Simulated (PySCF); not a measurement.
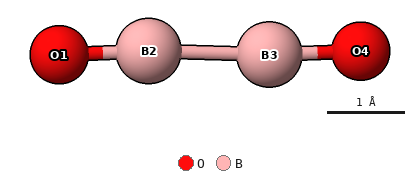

Fig. 1: The input geometry (ball-and-stick view, seen at a tilt; atoms are numbered from 1 in the order of the input).

# Run report: B₂O₂ (charge +1), geometry relaxation

System: B₂O₂ (diboron dioxide), charge +1, multiplicity 2.
Method: B3LYP/6-31G*, UKS (PySCF 2.14.0).

The atoms were displaced at random from an optimised geometry. The geometry is that of the parent species in another charge or spin state. Figures and captions count atoms from 1; the log counts them from 0 in places.

### Input (run.py)
```python
import numpy
from pyscf import gto, dft, symm
from pyscf.hessian import thermo
from pyscf.geomopt.geometric_solver import kernel as optimise

system = gto.Mole()
system.atom = [
    ('O', (-0.748162, 0.461474, 1.766493)),
    ('B', (-0.280589, 0.205552, 0.716312)),
    ('B', (0.258776, -0.202275, -0.727356)),
    ('O', (0.723767, -0.456591, -1.811110)),
]
system.charge = 1
system.basis = '6-31g*'
system.spin = 1
system.verbose = 3
system.max_memory = 1860
system.build()

mf = dft.UKS(system)
mf.xc = 'b3lyp'
mf.grids.level = 4
mf.conv_tol = 1e-10
mf = mf.newton()
converged, mol_eq = optimise(mf, maxsteps=80)
print('converged:', converged)
print(mol_eq.tostring())

mf.reset(mol_eq)
system = mol_eq
mf.kernel()
energy = mf.e_tot
print(f'total energy: {energy:.8f} hartree')
hess = mf.Hessian().kernel()
modes = thermo.harmonic_analysis(system, hess)
print('frequencies (1/cm)', numpy.round(modes['freq_wavenumber'], 1))
symm.geom.TOLERANCE = 1e-3  # for the symmetry number
th = thermo.thermo(mf, modes['freq_au'], 298.15, 101325)
thermo.dump_thermo(system, th)
```

Hardware: 1 thread of Intel Xeon (Granite Rapids), 96 GiB of memory available, shared host.

Command:
```bash
OMP_NUM_THREADS=1 python run.py
```

### The program's output
```
#|     Arguments passed to driver run_optimizer():      |#
customengine              <pyscf.geomopt.geometric_solver.PySCFEngine object>
maxiter                   80
----------------------------------------------------------
Custom engine selected.
Bonds will be generated from interatomic distances less than 1.20 times sum of covalent radii
12 internal coordinates being used (instead of 12 Cartesians)
Internal coordinate system (atoms numbered from 1):
Distance 1-2
Distance 2-3
Distance 3-4
LinearAngleX 1-2-3
LinearAngleY 1-2-3
LinearAngleX 2-3-4
LinearAngleY 2-3-4
Translation-X 1-4
Translation-Y 1-4
Translation-Z 1-4
Rotation-A 1-4
Rotation-B 1-4
Rotation-C 1-4
<class 'geometric.internal.Distance'> : 3
<class 'geometric.internal.LinearAngle'> : 4
<class 'geometric.internal.TranslationX'> : 1
<class 'geometric.internal.TranslationY'> : 1
<class 'geometric.internal.TranslationZ'> : 1
<class 'geometric.internal.RotationA'> : 1
<class 'geometric.internal.RotationB'> : 1
<class 'geometric.internal.RotationC'> : 1
> ===== Optimization Info: ====
> Job type: Energy minimization
> Maximum number of optimization cycles: 80
> Initial / maximum trust radius (Angstrom): 0.100 / 0.300
> Convergence Criteria:
> Will converge when all 5 criteria are reached:
>  |Delta-E| < 1.00e-06
>  RMS-Grad  < 3.00e-04
>  Max-Grad  < 4.50e-04
>  RMS-Disp  < 1.20e-03
>  Max-Disp  < 1.80e-03
> === End Optimization Info ===

Geometry optimization cycle 1
Cartesian coordinates (Angstrom)
 Atom        New coordinates             dX        dY        dZ
   O  -0.748162   0.461474   1.766493    0.000000  0.000000  0.000000
   B  -0.280589   0.205552   0.716312    0.000000  0.000000  0.000000
   B   0.258776  -0.202275  -0.727356    0.000000  0.000000  0.000000
   O   0.723767  -0.456591  -1.811110    0.000000  0.000000  0.000000

WARN: Mole.unit (angstrom) is changed to Bohr

WARN: HOMO -0.484517150663442 >= LUMO -0.484517150663442

converged SCF energy = -199.748188561226  <S^2> = 0.78711978  2S+1 = 2.0367816
--------------- SecondOrderUKS_Scanner gradients ---------------
         x                y                z
0 O     0.0423601800    -0.0245231699    -0.0979442554
1 B    -0.0334452095     0.0201684306     0.0784902900
2 B     0.0163722618    -0.0108799450    -0.0417869469
3 O    -0.0252872416     0.0152328813     0.0612388156
----------------------------------------------
cycle 1: E = -199.748188561  dE = -199.748  norm(grad) = 0.162571
Step    0 : Gradient = 8.129e-02/1.095e-01 (rms/max) Energy = -199.7481885612
Hessian Eigenvalues: 5.00000e-02 5.00000e-02 5.00000e-02 ... 2.50000e-01 1.01669e+00 1.16871e+00

Geometry optimization cycle 2
Cartesian coordinates (Angstrom)
 Atom        New coordinates             dX        dY        dZ
   O  -0.772316   0.478110   1.830262   -0.024154  0.016636  0.063769
   B  -0.291508   0.208209   0.733813   -0.010919  0.002657  0.017501
   B   0.271779  -0.205441  -0.751724    0.013003 -0.003166 -0.024368
   O   0.745838  -0.472641  -1.867923    0.022071 -0.016050 -0.056813
converged SCF energy = -199.757347480304  <S^2> = 0.79547019  2S+1 = 2.0449647
--------------- SecondOrderUKS_Scanner gradients ---------------
         x                y                z
0 O     0.0068318200    -0.0049911185    -0.0179870686
1 B    -0.0059957485     0.0063761517     0.0194862393
2 B     0.0003666709    -0.0032386350    -0.0062868649
3 O    -0.0012027055     0.0018522017     0.0047856098
----------------------------------------------
cycle 2: E = -199.75734748  dE = -0.00915892  norm(grad) = 0.0304855
Step    1 : Displace = 5.026e-02/7.017e-02 (rms/max) Trust = 1.000e-01 (=) Grad = 1.524e-02/2.136e-02 (rms/max) E (change) = -199.7573474803 (-9.159e-03) Quality = 1.089
Hessian Eigenvalues: 4.99999e-02 5.00000e-02 5.00000e-02 ... 2.53668e-01 9.49282e-01 1.06623e+00

Geometry optimization cycle 3
Cartesian coordinates (Angstrom)
 Atom        New coordinates             dX        dY        dZ
   O  -0.773227   0.480347   1.838091   -0.000911  0.002237  0.007830
   B  -0.294830   0.204618   0.729856   -0.003321 -0.003591 -0.003956
   B   0.275461  -0.201785  -0.751710    0.003682  0.003656  0.000013
   O   0.746386  -0.474875  -1.871707    0.000548 -0.002233 -0.003784
converged SCF energy = -199.757671874172  <S^2> = 0.79787917  2S+1 = 2.0473194
--------------- SecondOrderUKS_Scanner gradients ---------------
         x                y                z
0 O     0.0011218798    -0.0015700980    -0.0045252921
1 B    -0.0001279756     0.0024227371     0.0048373206
2 B    -0.0023155963    -0.0010087335     0.0012928779
3 O     0.0013215344     0.0001552938    -0.0016059378
----------------------------------------------
cycle 3: E = -199.757671874  dE = -0.000324394  norm(grad) = 0.00811717
Step    2 : Displace = 6.181e-03/8.206e-03 (rms/max) Trust = 1.414e-01 (+) Grad = 4.059e-03/5.412e-03 (rms/max) E (change) = -199.7576718742 (-3.244e-04) Quality = 1.261
Hessian Eigenvalues: 4.99962e-02 5.00000e-02 5.00000e-02 ... 2.51160e-01 8.61521e-01 1.09714e+00

Geometry optimization cycle 4
Cartesian coordinates (Angstrom)
 Atom        New coordinates             dX        dY        dZ
   O  -0.772266   0.481519   1.841900    0.000961  0.001172  0.003808
   B  -0.299186   0.201140   0.727358   -0.004356 -0.003478 -0.002498
   B   0.279567  -0.198086  -0.752330    0.004106  0.003699 -0.000620
   O   0.745685  -0.476212  -1.872325   -0.000702 -0.001338 -0.000618
converged SCF energy = -199.757738697432  <S^2> = 0.79854311  2S+1 = 2.0479679
--------------- SecondOrderUKS_Scanner gradients ---------------
         x                y                z
0 O    -0.0007856750    -0.0002008732     0.0004558765
1 B     0.0015499327     0.0007694610    -0.0003796568
2 B    -0.0020479293    -0.0004554882     0.0019176929
3 O     0.0012835341    -0.0001134811    -0.0019944308
----------------------------------------------
cycle 4: E = -199.757738697  dE = -6.68233e-05  norm(grad) = 0.00420964
Step    3 : Displace = 4.663e-03/5.989e-03 (rms/max) Trust = 2.000e-01 (+) Grad = 2.105e-03/2.842e-03 (rms/max) E (change) = -199.7577386974 (-6.682e-05) Quality = 1.355
Hessian Eigenvalues: 4.99499e-02 5.00000e-02 5.00000e-02 ... 2.51401e-01 9.44248e-01 1.23596e+00

Geometry optimization cycle 5
Cartesian coordinates (Angstrom)
 Atom        New coordinates             dX        dY        dZ
   O  -0.770343   0.482112   1.843862    0.001923  0.000593  0.001963
   B  -0.304247   0.197462   0.725345   -0.005061 -0.003678 -0.002013
   B   0.283827  -0.194024  -0.752712    0.004260  0.004062 -0.000382
   O   0.744575  -0.477143  -1.871829   -0.001110 -0.000930  0.000496
converged SCF energy = -199.757769849368  <S^2> = 0.79857854  2S+1 = 2.0480025
--------------- SecondOrderUKS_Scanner gradients ---------------
         x                y                z
0 O    -0.0012328603     0.0003728811     0.0021578524
1 B     0.0016752291    -0.0000591993    -0.0021476747
2 B    -0.0009740644    -0.0003483676     0.0006751177
3 O     0.0005316269     0.0000346325    -0.0006854735
----------------------------------------------
cycle 5: E = -199.757769849  dE = -3.11519e-05  norm(grad) = 0.00400217
Step    4 : Displace = 4.660e-03/6.383e-03 (rms/max) Trust = 2.828e-01 (+) Grad = 2.001e-03/2.724e-03 (rms/max) E (change) = -199.7577698494 (-3.115e-05) Quality = 1.363
Hessian Eigenvalues: 4.95398e-02 5.00000e-02 5.00000e-02 ... 2.51276e-01 1.02390e+00 1.19420e+00

Geometry optimization cycle 6
Cartesian coordinates (Angstrom)
 Atom        New coordinates             dX        dY        dZ
   O  -0.768370   0.482106   1.844309    0.001973 -0.000006  0.000446
   B  -0.308553   0.194532   0.724225   -0.004306 -0.002930 -0.001120
   B   0.287035  -0.190631  -0.752608    0.003208  0.003393  0.000104
   O   0.743708  -0.477574  -1.871217   -0.000867 -0.000431  0.000612
converged SCF energy = -199.757783736541  <S^2> = 0.79836194  2S+1 = 2.0477909
--------------- SecondOrderUKS_Scanner gradients ---------------
         x                y                z
0 O    -0.0008134740     0.0003655914     0.0016750012
1 B     0.0009811957    -0.0002441794    -0.0016746680
2 B    -0.0000400207    -0.0003280015    -0.0005295003
3 O    -0.0001277197     0.0002066968     0.0005291828
----------------------------------------------
cycle 6: E = -199.757783737  dE = -1.38872e-05  norm(grad) = 0.00285596
Step    5 : Displace = 3.673e-03/5.104e-03 (rms/max) Trust = 3.000e-01 (+) Grad = 1.428e-03/1.956e-03 (rms/max) E (change) = -199.7577837365 (-1.389e-05) Quality = 1.314
Hessian Eigenvalues: 4.71325e-02 5.00000e-02 5.00000e-02 ... 2.51187e-01 9.10711e-01 1.12157e+00

Geometry optimization cycle 7
Cartesian coordinates (Angstrom)
 Atom        New coordinates             dX        dY        dZ
   O  -0.767290   0.481710   1.844053    0.001079 -0.000396 -0.000256
   B  -0.310837   0.193064   0.724032   -0.002284 -0.001468 -0.000193
   B   0.288455  -0.188826  -0.752240    0.001420  0.001805  0.000368
   O   0.743496  -0.477511  -1.871122   -0.000212  0.000062  0.000095
converged SCF energy = -199.757788312401  <S^2> = 0.79821037  2S+1 = 2.0476429
--------------- SecondOrderUKS_Scanner gradients ---------------
         x                y                z
0 O    -0.0002639121     0.0001407290     0.0005849704
1 B     0.0002959766    -0.0001097572    -0.0005809563
2 B     0.0002453865    -0.0002209022    -0.0007163946
3 O    -0.0002774579     0.0001900686     0.0007124671
----------------------------------------------
cycle 7: E = -199.757788312  dE = -4.57586e-06  norm(grad) = 0.00145319
Step    6 : Displace = 1.808e-03/2.516e-03 (rms/max) Trust = 3.000e-01 (=) Grad = 7.266e-04/7.888e-04 (rms/max) E (change) = -199.7577883124 (-4.576e-06) Quality = 1.289
Hessian Eigenvalues: 4.59474e-02 4.99998e-02 5.00000e-02 ... 2.51209e-01 6.27914e-01 1.16142e+00

Geometry optimization cycle 8
Cartesian coordinates (Angstrom)
 Atom        New coordinates             dX        dY        dZ
   O  -0.767039   0.481240   1.843875    0.000251 -0.000470 -0.000177
   B  -0.311582   0.192565   0.724184   -0.000745 -0.000498  0.000152
   B   0.288765  -0.188192  -0.751969    0.000310  0.000634  0.000272
   O   0.743682  -0.477184  -1.871370    0.000186  0.000328 -0.000248
converged SCF energy = -199.757789337135  <S^2> = 0.79818654  2S+1 = 2.0476196
--------------- SecondOrderUKS_Scanner gradients ---------------
         x                y                z
0 O     0.0000018629     0.0000046945    -0.0000006534
1 B    -0.0000042427     0.0000020372     0.0000033188
2 B     0.0001424553    -0.0000809264    -0.0003300358
3 O    -0.0001400854     0.0000743157     0.0003274640
----------------------------------------------
cycle 8: E = -199.757789337  dE = -1.02473e-06  norm(grad) = 0.000517885
Step    7 : Displace = 5.364e-04/7.470e-04 (rms/max) Trust = 3.000e-01 (=) Grad = 2.589e-04/3.685e-04 (rms/max) E (change) = -199.7577893371 (-1.025e-06) Quality = 1.186
Hessian Eigenvalues: 4.53446e-02 4.99993e-02 5.00000e-02 ... 2.51246e-01 5.18211e-01 1.10276e+00

Geometry optimization cycle 9
Cartesian coordinates (Angstrom)
 Atom        New coordinates             dX        dY        dZ
   O  -0.767158   0.480860   1.843905   -0.000119 -0.000380  0.000029
   B  -0.311674   0.192417   0.724281   -0.000092 -0.000148  0.000098
   B   0.288747  -0.188052  -0.751907   -0.000018  0.000140  0.000062
   O   0.743910  -0.476803  -1.871565    0.000229  0.000380 -0.000194
converged SCF energy = -199.757789439512  <S^2> = 0.79821136  2S+1 = 2.0476439
--------------- SecondOrderUKS_Scanner gradients ---------------
         x                y                z
0 O     0.0000222685    -0.0000086838    -0.0000522188
1 B    -0.0000222844     0.0000157371     0.0000525985
2 B     0.0000314198    -0.0000146805    -0.0000644331
3 O    -0.0000314157     0.0000077236     0.0000641315
----------------------------------------------
cycle 9: E = -199.75778944  dE = -1.02378e-07  norm(grad) = 0.000131616
```

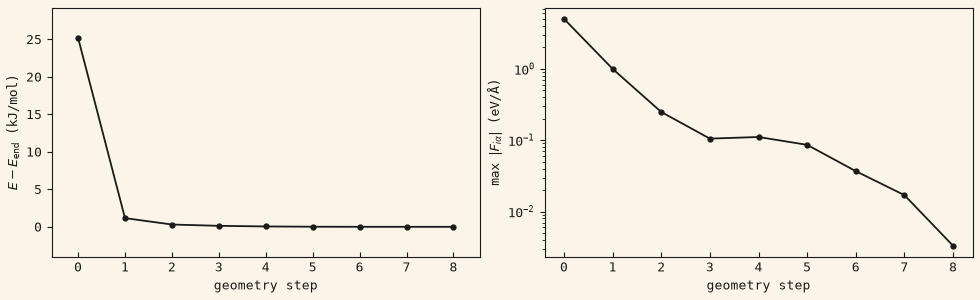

Fig. 2: Progress of the relaxation, step by step (steps are counted from 0).

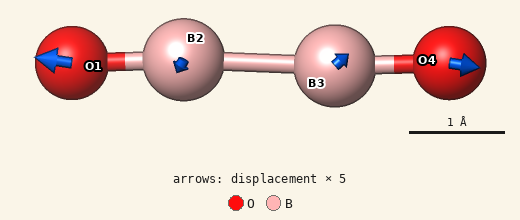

Fig. 3: The starting structure with the displacements as blue arrows, magnified 5 times (ball-and-stick view, seen at a tilt). The two geometries are laid on each other by the best rigid fit. The atom that moves furthest after the best rigid fit is O1 (0.082 Å). Largest moves by element: O 0.082 Å, B 0.040 Å. Distances before and after: O1–B2 1.178 → 1.243 Å, B2–B3 1.594 → 1.638 Å, B3–O4 1.206 → 1.243 Å. Among the angles that change: O1–B2–B3 175.9° → 180.0°. Over 8 geometry steps the energy falls by 25.2 kJ/mol. Largest force component: 5 eV/Å at the start, 0.0033 eV/Å at the end. (Atoms are counted from 1 in the order of the input.)

```
Step    8 : Displace = 1.130e-04/1.735e-04 (rms/max) Trust = 3.000e-01 (=) Grad = 6.581e-05/7.317e-05 (rms/max) E (change) = -199.7577894395 (-1.024e-07) Quality = 1.048
Hessian Eigenvalues: 4.53446e-02 4.99993e-02 5.00000e-02 ... 2.51246e-01 5.18211e-01 1.10276e+00
Converged! =D

converged: True
O          -0.76715766        0.48085953        1.84390469
B          -0.31167399        0.19241746        0.72428121
B           0.28874690       -0.18805157       -0.75190704
O           0.74391037       -0.47680344       -1.87156470

WARN: HOMO -0.468818488119277 >= LUMO -0.468818488119278

converged SCF energy = -199.757789440319  <S^2> = 0.79821173  2S+1 = 2.0476442
total energy: -199.75778944 hartree
frequencies (1/cm) [ 169.4  186.7  380.9  455.2  611.6 1432.7 1984.8]
temperature 298.1500 [K]
pressure 101325.00 [Pa]
Rotational constants [GHz] 764129442.48497 3.35707 3.35707
Symmetry number 2
Zero-point energy (ZPE) 0.01189 [Eh]   31229.728 [J/mol]
                           tot       elec      trans        rot        vib
Entropy [J/mol/K]       258.417      5.763    158.407     65.103     29.145
Cv [J/mol/K]             53.058      0.000     12.472      8.314     32.272
Cp [J/mol/K]             61.373      0.000     20.786      8.314     32.272
Internal energy [J/mol]                      3718.434   2478.956  36325.433
Internal energy [Eh]   -199.74159  -199.75779
Enthalpy [J/mol]                             6197.391   2478.956  36325.433
Enthalpy [Eh]          -199.74065
Gibbs free energy [J/mol]                  -41031.553 -16931.504  27635.955
Gibbs free energy [Eh] -199.76999
```

### Trajectory as extended XYZ (Å, eV, eV/Å), 9 frames, from step=0 to step=8
```
4
Properties=species:S:1:pos:R:3:forces:R:3 step=0 energy=-5435.42511
O    -0.7482    0.4615    1.7665   -2.1782   1.2610   5.0365
B    -0.2806    0.2056    0.7163    1.7198  -1.0371  -4.0361
B     0.2588   -0.2023   -0.7274   -0.8419   0.5595   2.1488
O     0.7238   -0.4566   -1.8111    1.3003  -0.7833  -3.1490
4
Properties=species:S:1:pos:R:3:forces:R:3 step=1 energy=-5435.67434
O    -0.7723    0.4781    1.8303   -0.3513   0.2567   0.9249
B    -0.2915    0.2082    0.7338    0.3083  -0.3279  -1.0020
B     0.2718   -0.2054   -0.7517   -0.0189   0.1665   0.3233
O     0.7458   -0.4726   -1.8679    0.0618  -0.0952  -0.2461
4
Properties=species:S:1:pos:R:3:forces:R:3 step=2 energy=-5435.68316
O    -0.7732    0.4803    1.8381   -0.0577   0.0807   0.2327
B    -0.2948    0.2046    0.7299    0.0066  -0.1246  -0.2487
B     0.2755   -0.2018   -0.7517    0.1191   0.0519  -0.0665
O     0.7464   -0.4749   -1.8717   -0.0680  -0.0080   0.0826
4
Properties=species:S:1:pos:R:3:forces:R:3 step=3 energy=-5435.68498
O    -0.7723    0.4815    1.8419    0.0404   0.0103  -0.0234
B    -0.2992    0.2011    0.7274   -0.0797  -0.0396   0.0195
B     0.2796   -0.1981   -0.7523    0.1053   0.0234  -0.0986
O     0.7457   -0.4762   -1.8723   -0.0660   0.0058   0.1026
4
Properties=species:S:1:pos:R:3:forces:R:3 step=4 energy=-5435.68583
O    -0.7703    0.4821    1.8439    0.0634  -0.0192  -0.1110
B    -0.3042    0.1975    0.7253   -0.0861   0.0030   0.1104
B     0.2838   -0.1940   -0.7527    0.0501   0.0179  -0.0347
O     0.7446   -0.4771   -1.8718   -0.0273  -0.0018   0.0352
4
Properties=species:S:1:pos:R:3:forces:R:3 step=5 energy=-5435.68621
O    -0.7684    0.4821    1.8443    0.0418  -0.0188  -0.0861
B    -0.3086    0.1945    0.7242   -0.0505   0.0126   0.0861
B     0.2870   -0.1906   -0.7526    0.0021   0.0169   0.0272
O     0.7437   -0.4776   -1.8712    0.0066  -0.0106  -0.0272
4
Properties=species:S:1:pos:R:3:forces:R:3 step=6 energy=-5435.68633
O    -0.7673    0.4817    1.8441    0.0136  -0.0072  -0.0301
B    -0.3108    0.1931    0.7240   -0.0152   0.0056   0.0299
B     0.2885   -0.1888   -0.7522   -0.0126   0.0114   0.0368
O     0.7435   -0.4775   -1.8711    0.0143  -0.0098  -0.0366
4
Properties=species:S:1:pos:R:3:forces:R:3 step=7 energy=-5435.68636
O    -0.7670    0.4812    1.8439   -0.0001  -0.0002   0.0000
B    -0.3116    0.1926    0.7242    0.0002  -0.0001  -0.0002
B     0.2888   -0.1882   -0.7520   -0.0073   0.0042   0.0170
O     0.7437   -0.4772   -1.8714    0.0072  -0.0038  -0.0168
4
Properties=species:S:1:pos:R:3:forces:R:3 step=8 energy=-5435.68636
O    -0.7672    0.4809    1.8439   -0.0011   0.0004   0.0027
B    -0.3117    0.1924    0.7243    0.0011  -0.0008  -0.0027
B     0.2887   -0.1881   -0.7519   -0.0016   0.0008   0.0033
O     0.7439   -0.4768   -1.8716    0.0016  -0.0004  -0.0033
```

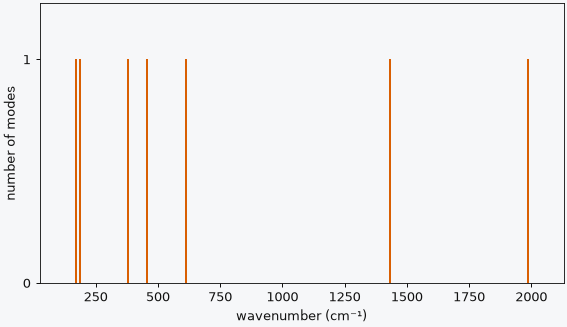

Fig. 4: Harmonic vibrational wavenumbers from the force constants; neighbouring modes closer than 8 cm⁻¹ are counted in one stick. 7 modes from 169 to 1985 cm⁻¹, none imaginary.

### Results in brief

| quantity | value |
| --- | --- |
| outcome | converged |
| total energy | −199.757789 hartree |
| basis functions | 56 |
| ⟨S²⟩ | 0.798 |
| zero-point energy | 0.011895 hartree |
| wavenumbers, lowest and highest | 169 and 1985 cm⁻¹ |
| wall time | 2.6 min |
| peak memory | 0.96 GiB |

### Notes

The record of the run, not the program, notes: dipole of an ion depends on the origin.
